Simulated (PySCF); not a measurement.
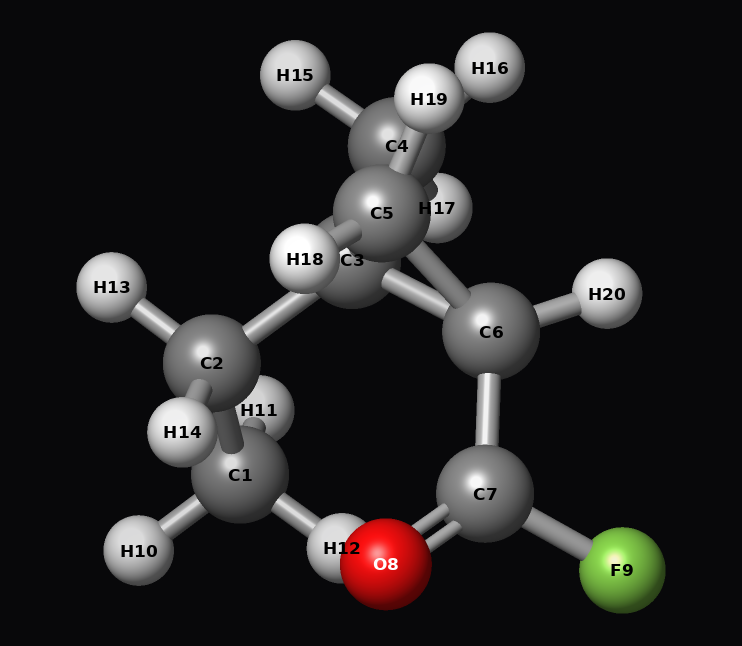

The computed structure is the end point of a GFN2-xTB optimisation. No frequency run is at hand to confirm it as a minimum. Electric field gradients from the ground-state density, PBE0/pcSseg-1 (PySCF 2.14.0), non-relativistic apart from any core potentials.

Give the largest field-gradient component, the quadrupole coupling constant and the asymmetry for 17O at O8 (Q = −25.6 mb), 2H at H10 (Q = 2.86 mb), 2H at H11 (Q = 2.86 mb).

| atom | V_zz (a.u.) | e²qQ/h (MHz) | η |
| --- | --- | --- | --- |
| O8 | −1.494 | 8.99 | 0.30 |
| H10 | 0.317 | 0.213 | 0.02 |
| H11 | 0.316 | 0.213 | 0.02 |

Time and hardware: the PBE0/pcSseg-1 NMR shielding run behind this (20 atoms in its input) needed 45 s of wall time on one thread of Arm Neoverse V1, with a peak memory of 1 GiB. The host was shared, so the time is rough.
